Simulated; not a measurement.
# What other settings do to the phonons of PtSe2 (model cell, started as fluorite), part 2 of 2

Which inputs matter for the phonons of PtSe2 (model cell, started as fluorite), and which break the run?

DFT PBEsol, scalar-relativistic, plane waves, PAW.

So far, highest frequency on the path or at a solved wavevector (cm⁻¹): step 3 (phonons on a q mesh) 171.

The structure was built from a prototype and need not be the compound's stable phase.

## Step 5: Test: Methfessel-Paxton smearing 0.05 eV

The change under test: Methfessel-Paxton smearing 0.05 eV. Smearing changes how the states near the Fermi level or the gap screen a displacement. Against the base run the input also has a 2×2×2 q mesh.

input.yaml reads:

```yaml
crystal:
  lattice:
    - [0.0, 3.0991644051, 3.0991644051]
    - [3.0991644051, 0.0, 3.0991644051]
    - [3.0991644051, 3.0991644051, 0.0]
  atoms:
    - { symbol: Pt, position: [0.0, 0.0, 0.0] }
    - { symbol: Se, position: [0.25, 0.25, 0.25] }
    - { symbol: Se, position: [0.75, 0.75, 0.75] }
kpoints:
  mp_grid: { grid: [12, 12, 12] }
hamiltonian:
  xc: pbesol
scf:
  occupations: { method: methfessel_paxton, width: 0.05 }
output:
  eigenvalues: true
phonons:
  method: dfpt
  qmesh: [2, 2, 2]
  temperatures: { t_max: 1000, t_step: 50 }
  qpath:
    path:
      - [[0.0, 0.0, 0.0], [0.5, 0.0, 0.5], [0.625, 0.25, 0.625]]
      - [[0.375, 0.375, 0.75], [0.0, 0.0, 0.0], [0.5, 0.5, 0.5], [0.5, 0.25, 0.75], [0.5, 0.0, 0.5]]
    npoints: 10
```

The run is started by

```bash
$ dft run input.yaml --threads 4 --pin off --max-ram 7168MiB --backend cpu --events-out ev --progress --plain --runs-dir out
```

Numbers of over 12 decimals in the logs are rounded to 6 here.

Log:

```text
[...]
Crystal: 3 atoms, lattice volume = 59.534 Å³
Basis set: ecut = 420 eV, 1211 PW (Γ), exchange–correlation on 60×60×60 points (8 copies of the dense FFT grid, shifted against one another)
Bands: 30, of which v1, the nominal top of the filled ones, is band 25 counted from 1 (24 counted from 0)
Symmetry: 48 space group operations
k-points: 72 of 1728
[...]
SCF iter   1: F=—  HF=-23232.074609 eV  |F-HF|=—  |Δ(HF+E_count)|=         —  Δρ=7.63e-3  dr2=3.36e-2  ethr=1.77e-3  ⟨swp⟩=5.8  Hψ=8303  notcnv=0
[...]
SCF iter   9: F=-23232.066225 eV  HF=-23232.066225 eV  |F-HF|=0.00e0  |Δ(HF+E_count)|=  3.53e-10  S|Δr|=    0.00e0  Δρ=1.11e-7  dr2=3.45e-12  ethr=1.00e-12  ⟨swp⟩=5.1  Hψ=12010  notcnv=0
SCF 1 converged in 9 iterations: F = -23232.066225 eV  dr2 = 3.45e-12
[...]
SCF iter   4: F=-23232.066225 eV  HF=-23232.066225 eV  |F-HF|=7.28e-12  |Δ(HF+E_count)|=  3.64e-12  S|Δr|=    0.00e0  Δρ=9.47e-8  dr2=7.74e-12  ethr=1.00e-12  ⟨swp⟩=2.5  Hψ=4601  notcnv=0
SCF 2 converged in 4 iterations: F = -23232.066225 eV  dr2 = 7.74e-12
[...]
SCF converged after 9 iterations
[...]
Free energy (F): -23232.066225 eV
[...]
Internal energy: -23232.065947 eV  (E = F + TS)
E sigma→0 (E₀):  -23232.066156 eV
Entropy (-TS):   -0.000278 eV (-0.093 meV/atom)
Fermi energy:    14.221628 eV
[...]
--- Band table (eV; the first three rows and the last of 72) ---
  k-point 0: bands = [... 21 lower, 12.7761, 12.7761, 12.7761, 14.2443, 14.2443, 14.2443, 15.8607, 17.1896, ... 1 higher]
  k-point 1: bands = [... 21 lower, 12.1678, 12.6731, 12.6731, 14.0439, 14.2041, 14.2041, 16.2147, 17.4219, ... 1 higher]
  k-point 2: bands = [... 21 lower, 11.0383, 12.3427, 12.3427, 13.5206, 14.1767, 14.1767, 16.7188, 18.0295, ... 1 higher]
  k-point 71: bands = [... 21 lower, 10.3163, 11.0101, 12.5698, 12.5698, 14.2692, 16.0018, 16.9038, 18.9596, ... 1 higher]
[...]
ASR residual: 1.195e-4 → 0.000e0 eV/Å²; symmetrization residual: 8.613e-6 eV/Å²
  ASR residual per site (eV/Å²): 1.19e-4 7.79e-6 7.79e-6
  Γ frequencies (cm⁻¹): -109.65 -109.65 -109.65 -48.65 -48.65 -48.65 0.00 0.00 0.00
--- Phonons (arbitrary-q DFPT): 3 irreducible q on the 2×2×2 mesh ---
[...]
interpolated dispersion: 62 rows × 9 modes
[...]
```

It took 2.1 min on 4 threads of Arm Neoverse V1, shared host; peak memory 2.2 GiB; 8.1 min of CPU time.

Numbers from this step:

| Item | Value |
| --- | --- |
| sum-rule residual before enforcement | 1.19e-4 eV/Å² |
| lowest frequency on the path | -109.6 cm⁻¹ |
| highest frequency on the path or at a solved wavevector | 198.8 cm⁻¹ |
| highest optical mode at the zone centre (no LO-TO term) | -48.65 cm⁻¹ |
| lowest optical zone-centre mode | -109.7 cm⁻¹ |
| lowest mode on the q mesh (acoustic modes at Γ apart) | -109.7 cm⁻¹ |

Frequencies (cm⁻¹) solved at each irreducible wavevector; negative means imaginary. Frequencies by wavevector, by row:

```csv
q in reciprocal lattice units,star,mode 1,mode 2,mode 3,mode 4,mode 5,mode 6,mode 7,mode 8,mode 9
0 0 0,1,-109.7,-109.7,-109.7,-48.6,-48.6,-48.6,0,0,0
0 0 -0.5,4,-79.4,-79.4,-53.1,-53.1,59.7,59.7,73.6,137.4,142.7
0 -0.5 -0.5,3,-58.8,-58.8,42.7,58.4,58.4,99,138.4,138.4,198.8
```

Patterns of degenerate modes are one choice out of their space. The modes at Γ (shares of kinetic energy by element, %) (negative means imaginary):

```csv
mode,frequency (cm⁻¹),symmetry,Pt %,Se %
1,-109.7,T1u,45,55
2,-109.7,T1u,45,55
3,-109.7,T1u,45,55
4,-48.6,T2g,0,100
5,-48.6,T2g,0,100
6,-48.6,T2g,0,100
7,0.0,acoustic,55,45
8,0.0,acoustic,55,45
9,0.0,acoustic,55,45
```

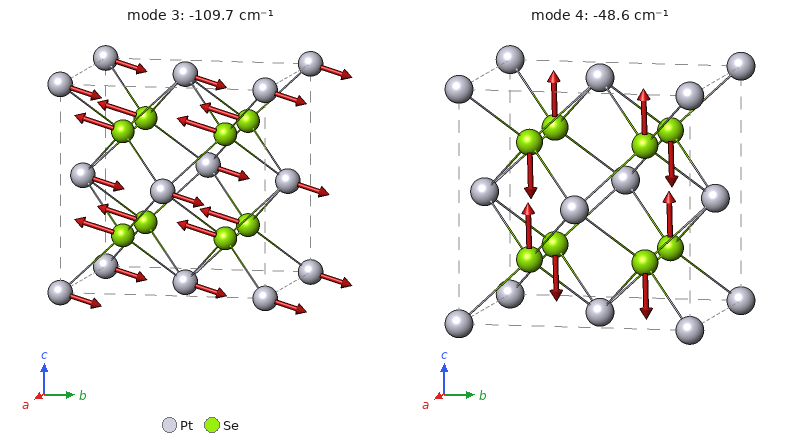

Displacement patterns of modes 3 and 4 at Γ; arrows are exaggerated. Some periodic images of atoms are drawn too.

With Methfessel-Paxton smearing 0.05 eV the modes at Γ move by up to 77.1 cm⁻¹.

## Step 6: Test: Gaussian smearing 0.3 eV

The change under test: Gaussian smearing 0.3 eV. Smearing changes how the states near the Fermi level or the gap screen a displacement. Against the base run the input also has a 2×2×2 q mesh.

Edit input.yaml of step 5 so:

```diff
@@ -14,3 +14,3 @@
 scf:
-  occupations: { method: methfessel_paxton, width: 0.05 }
+  occupations: { method: gaussian, width: 0.3 }
 output:
```

Log:

```text
[...]
Crystal: 3 atoms, lattice volume = 59.534 Å³
Basis set: ecut = 420 eV, 1211 PW (Γ), exchange–correlation on 60×60×60 points (8 copies of the dense FFT grid, shifted against one another)
Bands: 30, of which v1, the nominal top of the filled ones, is band 25 counted from 1 (24 counted from 0)
Symmetry: 48 space group operations
k-points: 72 of 1728
[...]
SCF iter   1: F=—  HF=-23232.144229 eV  |F-HF|=—  |Δ(HF+E_count)|=         —  Δρ=7.12e-3  dr2=2.70e-2  ethr=1.77e-3  ⟨swp⟩=4.9  Hψ=7712  notcnv=0
[...]
SCF iter   9: F=-23232.137247 eV  HF=-23232.137247 eV  |F-HF|=7.28e-12  |Δ(HF+E_count)|=  3.64e-12  Δρ=1.19e-8  dr2=5.68e-14  ethr=1.00e-12  ⟨swp⟩=5.1  Hψ=9006  notcnv=0
SCF 1 converged in 9 iterations: F = -23232.137247 eV  dr2 = 5.68e-14
[...]
SCF iter   6: F=-23232.137247 eV  HF=-23232.137247 eV  |F-HF|=1.46e-11  |Δ(HF+E_count)|=    0.00e0  Δρ=9.66e-8  dr2=8.47e-12  ethr=1.00e-12  ⟨swp⟩=1.2  Hψ=2661  notcnv=0
SCF 2 converged in 6 iterations: F = -23232.137247 eV  dr2 = 8.47e-12
[...]
SCF converged after 9 iterations
Free energy (F): -23232.137247 eV
[...]
Internal energy: -23232.015479 eV  (E = F + TS)
E sigma→0 (E₀):  -23232.076363 eV
Entropy (-TS):   -0.121768 eV (-40.589 meV/atom)
Fermi energy:    14.085193 eV
[...]
--- Band table (eV; the first three rows and the last of 72) ---
  k-point 0: bands = [... 21 lower, 12.7794, 12.7794, 12.7794, 14.2553, 14.2553, 14.2553, 15.8674, 17.1919, ... 1 higher]
  k-point 1: bands = [... 21 lower, 12.1724, 12.6773, 12.6773, 14.0533, 14.2145, 14.2145, 16.2207, 17.4245, ... 1 higher]
  k-point 2: bands = [... 21 lower, 11.0439, 12.3484, 12.3484, 13.5287, 14.1861, 14.1861, 16.7241, 18.0324, ... 1 higher]
  k-point 71: bands = [... 21 lower, 10.3304, 11.0231, 12.5793, 12.5793, 14.2721, 16.0075, 16.9092, 18.9614, ... 1 higher]
[...]
ASR residual: 1.061e-4 → 0.000e0 eV/Å²; symmetrization residual: 5.145e-6 eV/Å²
  ASR residual per site (eV/Å²): 1.06e-4 3.08e-6 3.08e-6
  Γ frequencies (cm⁻¹): -20.34 -20.34 -20.34 0.00 0.00 0.00 90.33 90.33 90.33
--- Phonons (arbitrary-q DFPT): 3 irreducible q on the 2×2×2 mesh ---
[...]
interpolated dispersion: 62 rows × 9 modes
[...]
```

Run time: 2.2 min. Hardware: 4 threads; peak memory 2.3 GiB.

Numbers from this step:

```
sum-rule residual before enforcement                    : 1.06e-4 eV/Å²
lowest frequency on the path                            : -66.54 cm⁻¹
highest frequency on the path or at a solved wavevector : 185.4 cm⁻¹
highest optical mode at the zone centre (no LO-TO term) : 90.33 cm⁻¹
lowest optical zone-centre mode                         : -20.34 cm⁻¹
lowest mode on the q mesh (acoustic modes at Γ apart)   : -66.54 cm⁻¹
```

Frequencies (cm⁻¹) solved at each irreducible wavevector; negative means imaginary. Frequencies by wavevector, by row:

```csv
q in reciprocal lattice units,star,mode 1,mode 2,mode 3,mode 4,mode 5,mode 6,mode 7,mode 8,mode 9
0 0 0,1,-20.3,-20.3,-20.3,0,0,0,90.3,90.3,90.3
0 0 -0.5,4,-14.4,-14.4,67.5,72.1,72.1,74.7,74.7,134.9,145.2
0 -0.5 -0.5,3,-66.5,-66.5,37.4,52.1,52.1,89.3,140.8,140.8,185.4
```

Patterns of degenerate modes are one choice out of their space. Modes at Γ, with each element's share of the kinetic energy (negative means imaginary):

```csv
mode,frequency (cm⁻¹),symmetry,Pt %,Se %
1,-20.3,T1u,45,55
2,-20.3,T1u,45,55
3,-20.3,T1u,45,55
4,0.0,acoustic,55,45
5,0.0,acoustic,55,45
6,0.0,acoustic,55,45
7,90.3,T2g,0,100
8,90.3,T2g,0,100
9,90.3,T2g,0,100
```

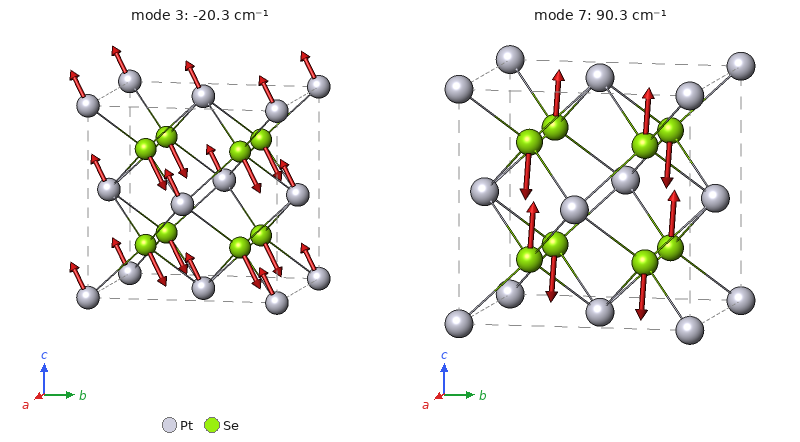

Displacement patterns of modes 3 and 7 at Γ; arrows are exaggerated. Some periodic images of atoms are drawn too.

With Gaussian smearing 0.3 eV the modes at Γ move by up to 61.9 cm⁻¹.

Between step 5 and this run (occupations Gaussian and smearing width 0.3 eV) the value for the highest frequency on the path or at a solved wavevector moves from 199 cm⁻¹ to 185 cm⁻¹ (-7 %).

## Step 7: Outcome

```
highest optical mode at the zone centre (no LO-TO term), base                               : 28.5 cm⁻¹
lowest optical zone-centre mode, base                                                       : -80.1 cm⁻¹
highest optical mode at the zone centre (no LO-TO term), Methfessel-Paxton smearing 0.05 eV : -48.6 cm⁻¹
lowest optical zone-centre mode, Methfessel-Paxton smearing 0.05 eV                         : -110 cm⁻¹
highest optical mode at the zone centre (no LO-TO term), Gaussian smearing 0.3 eV           : 90.3 cm⁻¹
lowest optical zone-centre mode, Gaussian smearing 0.3 eV                                   : -20.3 cm⁻¹
```

In words: Of the tests that ran, the largest move (77.1 cm⁻¹) comes with Methfessel-Paxton smearing 0.05 eV. With the unrelaxed cell the modes at Γ move by up to 0.7 cm⁻¹, so here the doubtful setting does no harm at these points. With Methfessel-Paxton smearing 0.05 eV the modes at Γ move by up to 77.1 cm⁻¹. With Gaussian smearing 0.3 eV the modes at Γ move by up to 61.9 cm⁻¹. The base run itself has imaginary modes: it ran to its end, but the structure is not a minimum. With no gap, or one that is small against the smearing, the frequencies hang on the k mesh and the smearing, most of all near Kohn anomalies. A semilocal functional can close a gap that the real compound would have, so the metallic treatment may be an artefact of the level. Spin-orbit coupling is left out, which can matter for the heavy elements here. A phonon run warned that its eigensolver left some bands unconverged in a pass. The starting cell was built on a prototype and not taken from a measurement, so the phase need not exist. These are harmonic frequencies at zero temperature: anharmonic shifts, linewidths and thermal expansion are left out.

[Logs are printed without paths, hosts, clocks, repeated set-up lines and the standing remarks that a program may print on its own settings, such as how far it seeks lower states.]

[Hosts, paths, dates, database ids (printed as entryN), source tags and the programs' standing remarks are cut or masked in the printed files.]
